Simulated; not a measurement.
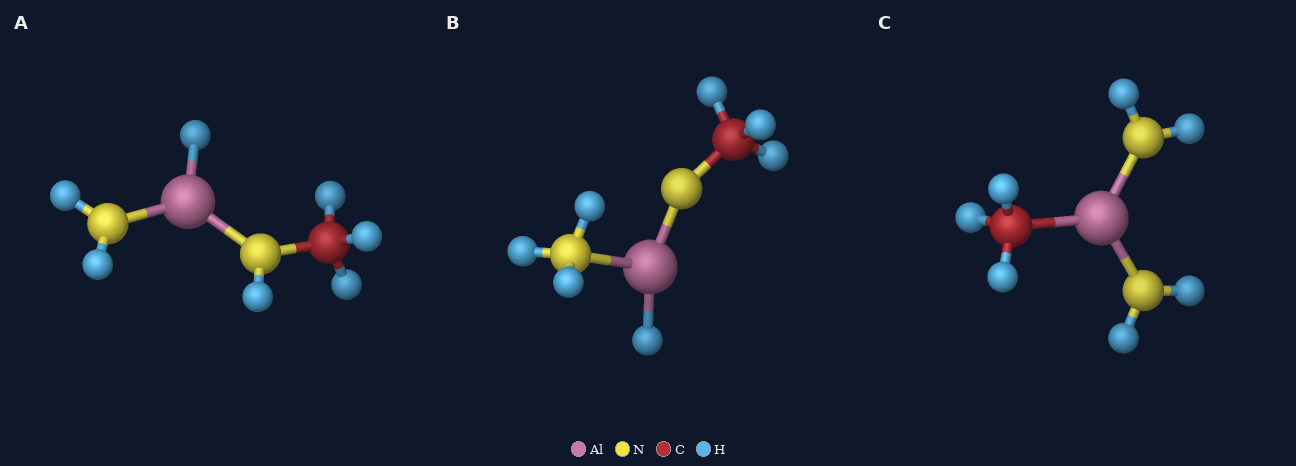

3 stationary structures of one formula. Geometries: PBE0-D4/def2-TZVP. Electronic energies: ωB97X-V/def2-TZVPP, without zero-point energy. Each is one conformer, not always the lowest.

Question: Which structure is the most stable?

Answer: C is lowest (a minimum); A lies 81.9 kJ/mol above it (a minimum), B lies 316.3 kJ/mol above it (a minimum).

Timing: 3 timed runs behind this (wB97X-V/def2-TZVPP; inputs of 11 atoms) needed 3.3 to 5.5 s of wall time each, on 4 threads of AMD EPYC 9B14 or Arm Neoverse V1. The hosts were shared, and the program was a development build.
